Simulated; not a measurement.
# The perfect GaP wire along [110], 8 atoms a period, H-terminated

Aim: is the GaP wire along [110], 8 atoms a period, H-terminated a metal or a semiconductor?

Main program and level: unnamed code; DFT PBE, plane waves, PAW; relaxation of a wire's period, in the first sound run; inputs show where later runs differ.

## Step 1: Set-up

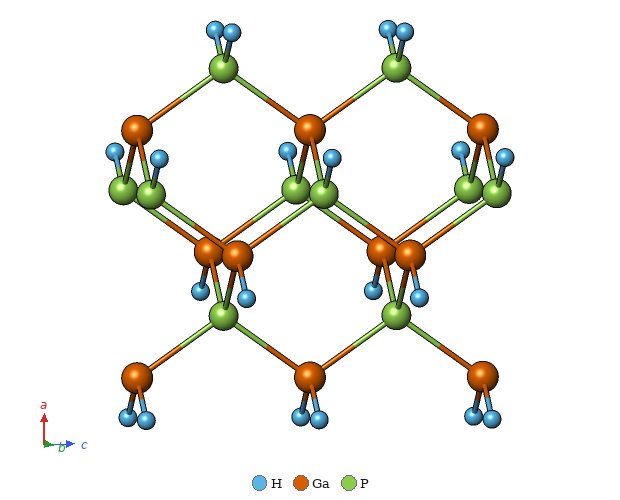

Start, viewed from the side, with the c axis across the page; hydrogen blue, gallium orange, phosphorus green. 1×1×2 cells are drawn. Some periodic images of atoms are drawn too.

The cell holds 16 atoms: 8 H, 4 Ga and 4 P. Its edges and angles: a = 15.425 Å, b = 13.276 Å, c = 3.896 Å, α = 90.0°, β = 90.0°, γ = 90.0°. Vacuum lies along a and b. The structure's axis is c.

## Step 2: The relaxed wire

Band widths follow the bond lengths, so the wire is relaxed first. The atoms and the third cell vector are free; the box across stays fixed as vacuum. A Fermi-Dirac smearing is set since the result may be a metal. The pressure printed is a third of the stress's trace over the whole box, vacuum included; only the stress along the axis is relaxed.

Contents of input.yaml:

```yaml
crystal:
  lattice:
    - [15.425, 0.0, 0.0]
    - [0.0, 13.276, 0.0]
    - [0.0, 0.0, 3.8961583643]
  atoms:
    - { symbol: H, position: [0.220421394, 0.402838143, 0.0] }
    - { symbol: Ga, position: [0.279560028, 0.50001083, 0.0] }
    - { symbol: P, position: [0.547469266, 0.353273923, 0.0] }
    - { symbol: H, position: [0.600993472, 0.26532649, 0.0] }
    - { symbol: Ga, position: [0.636772345, 0.50001083, 0.0] }
    - { symbol: P, position: [0.368863107, 0.50001083, 0.5] }
    - { symbol: H, position: [0.399027553, 0.256101235, 0.5] }
    - { symbol: H, position: [0.399027553, 0.743920425, 0.5] }
    - { symbol: Ga, position: [0.458166186, 0.353273923, 0.5] }
    - { symbol: Ga, position: [0.458166186, 0.646747737, 0.5] }
    - { symbol: P, position: [0.726075425, 0.50001083, 0.5] }
    - { symbol: H, position: [0.779599631, 0.412063398, 0.5] }
    - { symbol: H, position: [0.779599631, 0.587958262, 0.5] }
    - { symbol: H, position: [0.220421394, 0.597183517, 0.0] }
    - { symbol: P, position: [0.547469266, 0.646747737, 0.0] }
    - { symbol: H, position: [0.600993472, 0.73469517, 0.0] }
kpoints:
  mp_grid: { grid: [1, 1, 21] }
scf:
  occupations: { method: fermi_dirac, width: 0.05 }
hamiltonian:
  xc: pbe
relax:
  cell: { fix: [a, b, alpha, beta, gamma] }
  max_steps: 45
  f_tol: 0.03
```

Command:

```
dft run input.yaml --threads 4 --pin off --max-ram 16384MiB --backend cpu --events-out ev --progress --plain --runs-dir out
```

Numbers of over 12 decimals in the logs are rounded to 6 here.

What it wrote:

```text
Engine: dft, aarch64-unknown-linux-gnu
Pseudopotentials: kind: paw
Pseudopotential: H, paw, valence charge 1, recommended cutoff 420 eV (normal), H.paw
Pseudopotential: Ga, paw, valence charge 13, recommended cutoff 420 eV (normal), Ga.paw
Pseudopotential: P, paw, valence charge 5, recommended cutoff 420 eV (normal), P.paw
Functional definition: PBE
  parameter kappa = 0.804
  parameter beta = 0.066725
  exchange = pbe_x(kappa = kappa, mu = beta*pi^2/3)
  correlation = pbe_c(beta = beta)
Crystal: 16 atoms, lattice volume = 797.864 Å³
Basis set: ecut = 420 eV, 15647 PW (Γ), exchange–correlation on 216×180×54 points (8 copies of the dense FFT grid, shifted against one another)
Bands: 56, of which v1, the nominal top of the filled ones, is band 40 counted from 1 (39 counted from 0)
Symmetry: 4 space group operations
Space group: Pmm2 (ITA 25), of the structure as read, at distance tolerance 9.3e-5 Å
k-points: 11 of 21
Non-local potential: H, projectors of the file, l = 0: 2, l = 1: 1
Non-local potential: Ga, projectors of the file, l = 0: 2, l = 1: 2, l = 2: 3, l = 3: 1
Non-local potential: P, projectors of the file, l = 0: 2, l = 1: 2, l = 2: 2
PAW form: soft (Blöchl's): semilocal exchange-correlation on the pseudo side does not see the compensation charge
PAW one-centre angular grid: H, 110 points (default); XC on 64 Gauss nodes
PAW one-centre angular grid: Ga, 590 points (default); XC on 64 Gauss nodes
PAW one-centre angular grid: P, 110 points (default); XC on 64 Gauss nodes
Initial density: superposition of atomic densities (neutral atoms: chi_scale 0, normalization atom), corrected by the library's trained network
Initial wavefunctions: pseudopotential atomic-orbital guess
Functional: x = pbe(κ = 0.804, μ = 0.219515), c = pbe(β = 0.066725)
SCF iter   1: F=—  HF=-18282.739104 eV  |F-HF|=—  |Δ(HF+E_count)|=         —  Δρ=3.23e-3  dr2=9.55e-1  ethr=1.77e-3  ⟨swp⟩=11.5  Hψ=3696  notcnv=0  defer=9
preconditioner: auto → Resta (q_TF=auto, 1.860 Å⁻¹)  ε∞=1.7  [insulator: Δε(μ)=2.648 eV  Ē_g=13.857 eV  σ=0.050 eV  W_gap=1.00  n_scr=72 (ndim 8)  ℏωp=11.8 eV  f_vac=0.646  D(μ)=0.00/eV (n_scr^D=0)  ε∞_Penn≈1.7  vacuum switching on, ρ_ref=1.4e-2 e/Å³]
SCF iter   2: F=—  HF=-18282.483485 eV  |F-HF|=—  |Δ(HF+E_count)|=   2.56e-1  Δρ=2.52e-3  dr2=1.53e-1  ethr=1.19e-3  ⟨swp⟩=3.6  Hψ=882  notcnv=0  defer=122
SCF iter   3: F=—  HF=-18282.454816 eV  |F-HF|=—  |Δ(HF+E_count)|=   2.87e-2  Δρ=8.64e-4  dr2=1.09e-2  ethr=1.91e-4  ⟨swp⟩=3.4  Hψ=949  notcnv=0  defer=113
SCF iter   4: F=—  HF=-18282.455376 eV  |F-HF|=—  |Δ(HF+E_count)|=   5.60e-4  Δρ=3.38e-4  dr2=1.33e-3  ethr=1.37e-5  ⟨swp⟩=2.0  Hψ=736  notcnv=0  defer=113
SCF iter   5: F=—  HF=-18282.455804 eV  |F-HF|=—  |Δ(HF+E_count)|=   4.28e-4  Δρ=1.12e-4  dr2=1.44e-4  ethr=1.67e-6  ⟨swp⟩=2.0  Hψ=962  notcnv=0  defer=113
SCF iter   6: F=—  HF=-18282.455810 eV  |F-HF|=—  |Δ(HF+E_count)|=   5.77e-6  Δρ=3.99e-5  dr2=1.89e-5  ethr=1.79e-7  ⟨swp⟩=2.5  Hψ=964  notcnv=0  defer=113
SCF iter   7: F=—  HF=-18282.455763 eV  |F-HF|=—  |Δ(HF+E_count)|=   4.71e-5  Δρ=1.32e-5  dr2=1.54e-6  ethr=2.36e-8  ⟨swp⟩=3.0  Hψ=1157  notcnv=0  defer=113
SCF iter   8: F=—  HF=-18282.455764 eV  |F-HF|=—  |Δ(HF+E_count)|=   1.19e-6  Δρ=5.21e-6  dr2=2.17e-7  ethr=1.93e-9  ⟨swp⟩=2.0  Hψ=943  notcnv=0  defer=113
SCF iter   9: F=-18282.455764 eV  HF=-18282.455764 eV  |F-HF|=2.46e-8  |Δ(HF+E_count)|=   2.45e-7  Δρ=1.58e-6  dr2=1.76e-8  ethr=1.25e-10  ⟨swp⟩=5.0  Hψ=2103  notcnv=0
SCF 1 converged in 9 iterations: F = -18282.455764 eV  dr2 = 1.76e-8
  greatest PAW one-centre occupation: 0.994 electrons in one spin orbital (limit 2), on the Ga atom at site 4 (counted from 0), in its partial waves of l = 2
relax step   1: F+E_penalty+E_count = -18282.45576432 eV  Δ(F+E_penalty+E_count) = +0.000e0 eV  max|allowed force component| = 1.044e0 eV/Å  Δτ_max = 0.0000 Å  P = -0.104 GPa  Ω = 797.864 Å³  fix = [a, b, alpha, beta, gamma]  reactions: a -0.215, b -0.671 GPa  (9 SCF iters, dr2 threshold 1.00e-7 eV, accepted)
Crystal: 16 atoms, lattice volume = 801.413 Å³
Basis set: ecut = 420 eV, 15727 PW (Γ), exchange–correlation on 216×180×54 points (8 copies of the dense FFT grid, shifted against one another)
Initial density: handed on by an earlier stage of this run
Initial wavefunctions: those handed on with the density
iter 1 solved again at ethr=6.08e-4 eV; its pass at ethr=3.10e-3 eV (dr2=4.86e-1 eV) is discarded
SCF iter   1: F=—  HF=-18282.802776 eV  |F-HF|=—  |Δ(HF+E_count)|=         —  Δρ=9.07e-3  dr2=4.93e-1  ethr=6.08e-4  ⟨swp⟩=3.5  Hψ=3232  notcnv=0
preconditioner: auto → Resta (q_TF=auto, 1.858 Å⁻¹)  ε∞=1.7  [insulator: Δε(μ)=1.442 eV  Ē_g=13.629 eV  σ=0.050 eV  W_gap=1.00  n_scr=72 (ndim 8)  ℏωp=11.7 eV  f_vac=0.651  D(μ)=0.00/eV (n_scr^D=0)  ε∞_Penn≈1.7  vacuum switching on, ρ_ref=1.3e-2 e/Å³]
SCF iter   2: F=—  HF=-18282.703669 eV  |F-HF|=—  |Δ(HF+E_count)|=   9.91e-2  Δρ=4.43e-3  dr2=8.81e-2  ethr=6.08e-4  ⟨swp⟩=4.1  Hψ=1131  notcnv=0
SCF iter   3: F=—  HF=-18282.700927 eV  |F-HF|=—  |Δ(HF+E_count)|=   2.74e-3  Δρ=1.17e-3  dr2=2.83e-2  ethr=1.10e-4  ⟨swp⟩=3.3  Hψ=1056  notcnv=0  defer=95
SCF iter   4: F=—  HF=-18282.695556 eV  |F-HF|=—  |Δ(HF+E_count)|=   5.37e-3  Δρ=3.59e-4  dr2=8.87e-4  ethr=3.53e-5  ⟨swp⟩=2.5  Hψ=735  notcnv=0  defer=95
SCF iter   5: F=—  HF=-18282.695649 eV  |F-HF|=—  |Δ(HF+E_count)|=   9.32e-5  Δρ=9.47e-5  dr2=9.37e-5  ethr=1.11e-6  ⟨swp⟩=2.0  Hψ=1054  notcnv=0  defer=95
SCF iter   6: F=—  HF=-18282.695636 eV  |F-HF|=—  |Δ(HF+E_count)|=   1.27e-5  Δρ=3.30e-5  dr2=9.93e-6  ethr=1.17e-7  ⟨swp⟩=2.0  Hψ=961  notcnv=0  defer=95
SCF iter   7: F=-18282.695639 eV  HF=-18282.695638 eV  |F-HF|=2.67e-7  |Δ(HF+E_count)|=   2.14e-6  Δρ=9.13e-6  dr2=6.78e-7  ethr=2.00e-9  ⟨swp⟩=5.5  Hψ=2121  notcnv=0
SCF 2 converged in 7 iterations: F = -18282.695639 eV  dr2 = 6.78e-7
  greatest PAW one-centre occupation: 0.995 electrons in one spin orbital (limit 2), on the Ga atom at site 9 (counted from 0), in its partial waves of l = 2
relax step   2: F+E_penalty+E_count = -18282.69563874 eV  Δ(F+E_penalty+E_count) = -2.399e-1 eV  max|allowed force component| = 5.946e-1 eV/Å  Δτ_max = 0.1965 Å  P = -0.109 GPa  Ω = 801.413 Å³  energy of the carried Pulay correction = -5.950e-4 eV  fix = [a, b, alpha, beta, gamma]  reactions: a -0.233, b -0.500 GPa  (7 SCF iters, dr2 threshold 1.60e-6 eV, accepted)
Crystal: 16 atoms, lattice volume = 806.454 Å³
Basis set: ecut = 420 eV, 15795 PW (Γ), exchange–correlation on 216×180×54 points (8 copies of the dense FFT grid, shifted against one another)
iter 1 solved again at ethr=8.08e-5 eV; its pass at ethr=3.10e-3 eV (dr2=6.46e-2 eV) is discarded
SCF iter   1: F=—  HF=-18282.787914 eV  |F-HF|=—  |Δ(HF+E_count)|=         —  Δρ=3.61e-3  dr2=6.72e-2  ethr=8.08e-5  ⟨swp⟩=3.2  Hψ=2833  notcnv=0
preconditioner: auto → Resta (q_TF=auto, 1.856 Å⁻¹)  ε∞=1.7  [insulator: Δε(μ)=1.481 eV  Ē_g=13.725 eV  σ=0.050 eV  W_gap=1.00  n_scr=84 (ndim 8)  ℏωp=11.7 eV  f_vac=0.652  D(μ)=0.00/eV (n_scr^D=0)  ε∞_Penn≈1.7  vacuum switching on, ρ_ref=1.4e-2 e/Å³]
SCF iter   2: F=—  HF=-18282.775482 eV  |F-HF|=—  |Δ(HF+E_count)|=   1.24e-2  Δρ=1.70e-3  dr2=1.22e-2  ethr=8.08e-5  ⟨swp⟩=3.2  Hψ=956  notcnv=0
SCF iter   3: F=—  HF=-18282.774784 eV  |F-HF|=—  |Δ(HF+E_count)|=   6.98e-4  Δρ=4.66e-4  dr2=3.65e-3  ethr=1.53e-5  ⟨swp⟩=3.3  Hψ=1095  notcnv=0
SCF iter   4: F=—  HF=-18282.773981 eV  |F-HF|=—  |Δ(HF+E_count)|=   8.03e-4  Δρ=1.03e-4  dr2=9.50e-5  ethr=4.57e-6  ⟨swp⟩=3.0  Hψ=1037  notcnv=0
SCF iter   5: F=—  HF=-18282.773917 eV  |F-HF|=—  |Δ(HF+E_count)|=   6.39e-5  Δρ=3.25e-5  dr2=1.10e-5  ethr=1.19e-7  ⟨swp⟩=2.0  Hψ=1137  notcnv=0  defer=3
SCF iter   6: F=-18282.773917 eV  HF=-18282.773917 eV  |F-HF|=3.60e-7  |Δ(HF+E_count)|=   2.07e-7  Δρ=1.03e-5  dr2=9.21e-7  ethr=2.00e-9  ⟨swp⟩=5.4  Hψ=2373  notcnv=0
SCF 3 converged in 6 iterations: F = -18282.773917 eV  dr2 = 9.21e-7
  greatest PAW one-centre occupation: 0.995 electrons in one spin orbital (limit 2), on the Ga atom at site 8 (counted from 0), in its partial waves of l = 2
relax step   3: F+E_penalty+E_count = -18282.77391690 eV  Δ(F+E_penalty+E_count) = -7.828e-2 eV  max|allowed force component| = 1.231e-1 eV/Å  Δτ_max = 0.0769 Å  P = +0.003 GPa  Ω = 806.454 Å³  energy of the carried Pulay correction = -1.436e-3 eV  fix = [a, b, alpha, beta, gamma]  reactions: a -0.056, b -0.075 GPa  (6 SCF iters, dr2 threshold 1.60e-6 eV, accepted)
[...]
relax step   4: F+E_penalty+E_count = -18282.77666881 eV  Δ(F+E_penalty+E_count) = -2.752e-3 eV  max|allowed force component| = 1.677e-2 eV/Å  Δτ_max = 0.0118 Å  P = -0.001 GPa  Ω = 808.884 Å³  energy of the carried Pulay correction = -1.839e-3 eV  fix = [a, b, alpha, beta, gamma]  reactions: a -0.056, b +0.019 GPa  (5 SCF iters, dr2 threshold 9.47e-7 eV, accepted)
Initial wavefunctions: pseudopotential atomic-orbital guess (no wavefunctions were taken with the density)
iter 1 solved again at ethr=3.25e-6 eV; its pass at ethr=3.10e-3 eV (dr2=2.60e-3 eV) is discarded
SCF iter   1: F=—  HF=-18282.768281 eV  |F-HF|=—  |Δ(HF+E_count)|=         —  Δρ=1.34e-4  dr2=3.69e-6  ethr=3.25e-6  ⟨swp⟩=4.2  Hψ=4945  notcnv=0
eigensolver tolerance schedule: the retry pair's looser diagonalisation over-reported the residual by 704.39 of it (diagonalisation noise at 2.84 of the residual, at the tolerance the schedule requests for it); recorded, not acted on — ethr = c·dr2/N_el stays at c = 1.0e-1
preconditioner: auto → Resta (q_TF=auto, 1.855 Å⁻¹)  ε∞=1.7  [insulator: Δε(μ)=1.628 eV  Ē_g=13.714 eV  σ=0.050 eV  W_gap=1.00  n_scr=84 (ndim 8)  ℏωp=11.7 eV  f_vac=0.652  D(μ)=0.00/eV (n_scr^D=0)  ε∞_Penn≈1.7  vacuum switching on, ρ_ref=1.4e-2 e/Å³]
SCF iter   2: F=—  HF=-18282.775226 eV  |F-HF|=—  |Δ(HF+E_count)|=   6.94e-3  Δρ=6.76e-5  dr2=1.17e-6  ethr=4.61e-9  ⟨swp⟩=3.0  Hψ=1450  notcnv=0
SCF iter   3: F=—  HF=-18282.778426 eV  |F-HF|=—  |Δ(HF+E_count)|=   3.20e-3  Δρ=1.59e-5  dr2=2.46e-7  ethr=1.46e-9  ⟨swp⟩=3.3  Hψ=1289  notcnv=0
SCF iter   4: F=—  HF=-18282.778748 eV  |F-HF|=—  |Δ(HF+E_count)|=   3.22e-4  Δρ=1.35e-6  dr2=2.16e-8  ethr=3.07e-10  ⟨swp⟩=2.5  Hψ=1154  notcnv=0
SCF iter   5: F=—  HF=-18282.778750 eV  |F-HF|=—  |Δ(HF+E_count)|=   1.71e-6  Δρ=6.39e-7  dr2=4.80e-9  ethr=2.70e-11  ⟨swp⟩=2.0  Hψ=784  notcnv=0
SCF iter   6: F=—  HF=-18282.778750 eV  |F-HF|=—  |Δ(HF+E_count)|=   9.54e-7  Δρ=2.28e-7  dr2=1.77e-9  ethr=6.00e-12  ⟨swp⟩=2.4  Hψ=908  notcnv=0
SCF iter   7: F=-18282.778751 eV  HF=-18282.778751 eV  |F-HF|=6.26e-9  |Δ(HF+E_count)|=   2.79e-8  Δρ=6.86e-8  dr2=5.57e-11  ethr=1.00e-12  ⟨swp⟩=4.0  Hψ=2537  notcnv=0
SCF 5 converged in 7 iterations: F = -18282.778751 eV  dr2 = 5.57e-11
relax step   5: F+E_penalty+E_count = -18282.77875051 eV  Δ(F+E_penalty+E_count) = -2.082e-3 eV  max|allowed force component| = 1.696e-2 eV/Å  Δτ_max = 0.0000 Å  P = +0.001 GPa  Ω = 808.884 Å³  fix = [a, b, alpha, beta, gamma]  reactions: a -0.054, b +0.019 GPa  stress off target by 3.83e-2 GPa on what of the cell is left free  SCF on the basis re-selected at this cell (its energy is not comparable with the rows above)  (7 SCF iters)
basis re-selected at this cell: Δ(F+E_penalty+E_count) = -2.082e-3 eV, ΔP = +0.002 GPa vs the last step (what re-selecting the basis moved, of the pressure what is left beyond the Pulay correction that the steps carried, after the strain that the cell walked since its last selection, with what the two solves' SCF thresholds leave and, on support functions, any second-order correction that the steps lacked; it is no m [...]
SCF converged after 7 iterations
Free energy (F): -18282.778751 eV
Harris-Foulkes:  -18282.778751 eV  (|F-HF|=6.26e-9)
Internal energy: -18282.778750 eV  (E = F + TS)
E sigma→0 (E₀):  -18282.778751 eV
Entropy (-TS):   -0.000000 eV (-0.000 meV/atom)
Fermi energy:    -1.586659 eV
--- Per-component energies (eV) ---
  E_band       = -950.114047
  E_kinetic    = 845.949627
  E_local      = -27435.442472  (includes V_loc(G=0)·N_el)
  E_nonlocal   = 1845.143588
  E_hartree    = 13016.738482
  E_xc         = -590.398818
  E_vxc        = -562.212920  (∫ρ·V_xc dr)
  E_paw        = -10235.220232  (= ΣΔE_a)
  E_vpaw       = -1677.018761  (= ΣTr[D̂ρ^β])
  E_aug_tail   = -0.010042  (compensation charges beyond the density's cutoff)
  E_ewald      = 4270.461117
  E_smearing   = -0.000000  (= −TS)
  E_closure    = 0.000000  (closes the sum)
  Σ components = -18282.778751   (vs F -18282.778751, Δ=0.00e0)
--- Forces (eV/Å), atoms counted from 1 ---
  atom   1  H      0.00858347     0.00302411     0.00000000
  atom   2  Ga    -0.01696404     0.00000000     0.00000000
  atom   3  P     -0.00127207    -0.00358922     0.00000000
  atom   4  H     -0.00892007     0.00240017     0.00000000
  atom   5  Ga     0.00995824     0.00000000     0.00000000
  atom   6  P     -0.00418262     0.00000000     0.00000000
  atom   7  H      0.00569707    -0.01106168     0.00000000
  atom   8  H      0.00569707     0.01106168     0.00000000
  atom   9  Ga    -0.00343071     0.00981956     0.00000000
  atom  10  Ga    -0.00343071    -0.00981956     0.00000000
  atom  11  P      0.00658019     0.00000000     0.00000000
  atom  12  H      0.00164910     0.00093017     0.00000000
  atom  13  H      0.00164910    -0.00093017     0.00000000
  atom  14  H      0.00858347    -0.00302411     0.00000000
  atom  15  P     -0.00127207     0.00358922     0.00000000
  atom  16  H     -0.00892007    -0.00240017     0.00000000
  max |Σ_I F_I| component: 5.35e-6 eV/Å
--- Stress (GPa, compression-positive) ---
       -0.054173       0.000000       0.000000
        0.000000       0.018863       0.000000
        0.000000       0.000000       0.038325
  P = ⅓ Tr σ = 0.0010 GPa (0.010 kbar)
--- Relaxed structure (4 steps of the walk, 4 accepted, 1 SCFs on fresh bases) ---
  F+E_penalty+E_count = -18282.77875051 eV   max|allowed force component| = 1.696e-2 eV/Å   (the final SCF, on the basis selected at the relaxed cell)
  cell:  # Å, volume = 808.8842 Å³
    - [15.425, 0.0, 0.0]
    - [0.0, 13.276, 0.0]
    - [0.0, 0.0, 3.949971]
  atoms:
    - { symbol: H, position: [0.228005, 0.396283, 0.0] }
    - { symbol: Ga, position: [0.276642, 0.50001083, 0.0] }
    - { symbol: P, position: [0.543731, 0.357506, 0.0] }
    - { symbol: H, position: [0.602976, 0.274972, 0.0] }
    - { symbol: Ga, position: [0.631194, 0.50001083, 0.0] }
    - { symbol: P, position: [0.369393, 0.50001083, 0.500000] }
    - { symbol: H, position: [0.405232, 0.248055, 0.500000] }
    - { symbol: H, position: [0.405232, 0.751967, 0.500000] }
    - { symbol: Ga, position: [0.451538, 0.352583, 0.500000] }
    - { symbol: Ga, position: [0.451538, 0.647439, 0.500000] }
    - { symbol: P, position: [0.720978, 0.50001083, 0.500000] }
    - { symbol: H, position: [0.780728, 0.418553, 0.500000] }
    - { symbol: H, position: [0.780728, 0.581469, 0.500000] }
    - { symbol: H, position: [0.228005, 0.603738, 0.0] }
    - { symbol: P, position: [0.543731, 0.642516, 0.0] }
    - { symbol: H, position: [0.602976, 0.725050, 0.0] }
```

Run time: 64 s. Hardware: 4 threads of Arm Neoverse V1, shared host; peak memory 1.4 GiB.

Step by step:

```
step  energy less that of the first step (eV)  largest force component (eV/Å)  pressure (GPa)  volume (Å³)
   1                                   0.0000                          1.0441           -0.10       797.86
   2                                  -0.2399                          0.5946           -0.11       801.41
   3                                  -0.3182                          0.1231            0.00       806.45
   4                                  -0.3209                          0.0168            0.00       808.88
  5*                                  -0.3230                          0.0170            0.00       808.88
```

Relaxation steps marked * repeat the geometry before them on a plane-wave basis chosen anew for their cell, so energy and pressure can jump there.

Forces are held to the 4 operations that the run works with; a distortion that breaks them can't arise in this run.

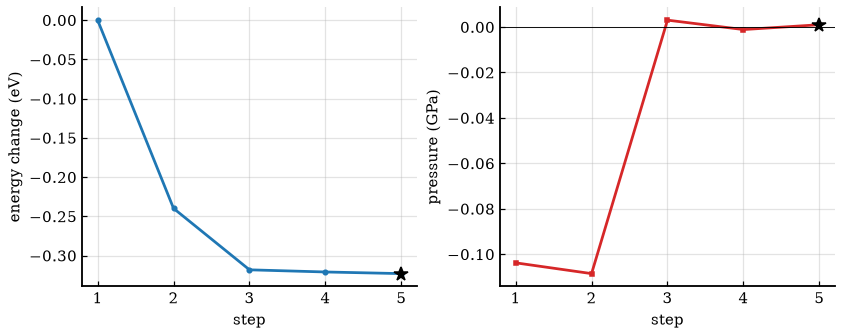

Energy and pressure along the relaxation. Stars mark steps on a basis chosen anew.

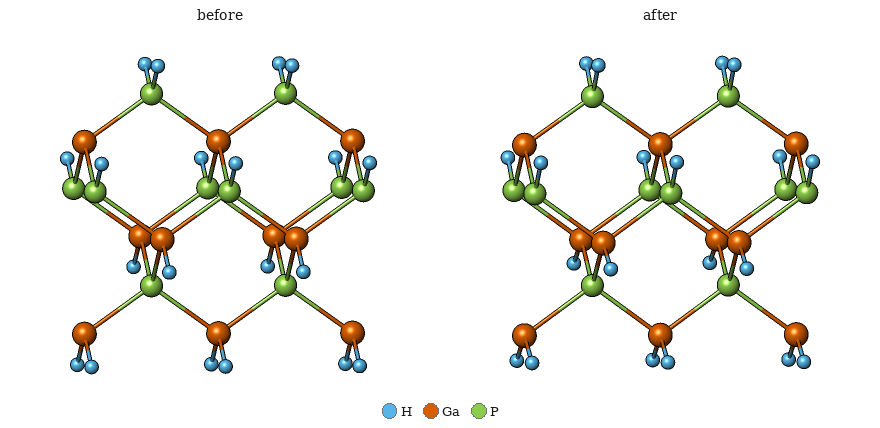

Before and after, at one scale.

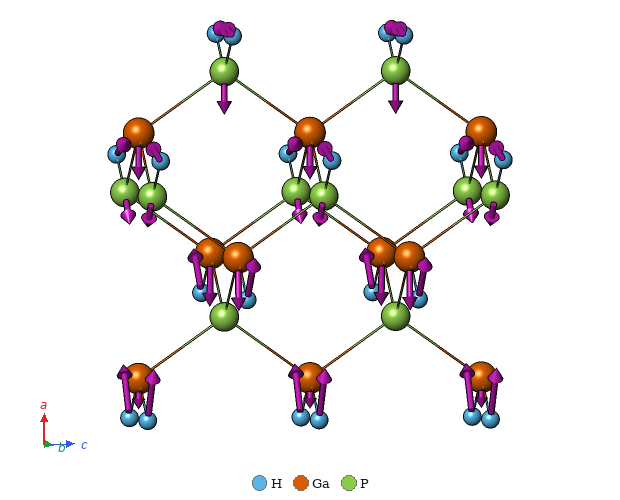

Displacements in the relaxation, exaggerated, measured against the changing cell; the longest in the cell stands for 0.15 Å. 1×1×2 cells are drawn. Some periodic images of atoms are drawn too.

```
cell as run  before  after  change
      c (Å)   3.896  3.950  +1.4 %
```

The atoms that moved most (Å, along periodic axes as changes of fractional coordinates times the final cell, across vacuum about the mean position):

```
atom      dx      dy     dz  length
 H14   0.117   0.087  0.000   0.146
  H1   0.117  -0.087  0.000   0.146
  H7   0.096  -0.107  0.000   0.143
  H8   0.096   0.107  0.000   0.143
 H16   0.031  -0.128  0.000   0.132
  H4   0.031   0.128  0.000   0.132
 Ga9  -0.102  -0.009  0.000   0.103
Ga10  -0.102   0.009  0.000   0.103
```

This step gave:

- cell length along the wire: 3.950 Å

The cell's length comes to 3.950 Å with spin left out.

[end of part 1 of 3]

[Logs are printed without paths, hosts, clocks, repeated set-up lines and the standing remarks that a program may print on its own settings, such as how far it seeks lower states.]

[Hosts, paths, dates, database ids (printed as entryN), source tags and the programs' standing remarks are cut or masked in the printed files.]
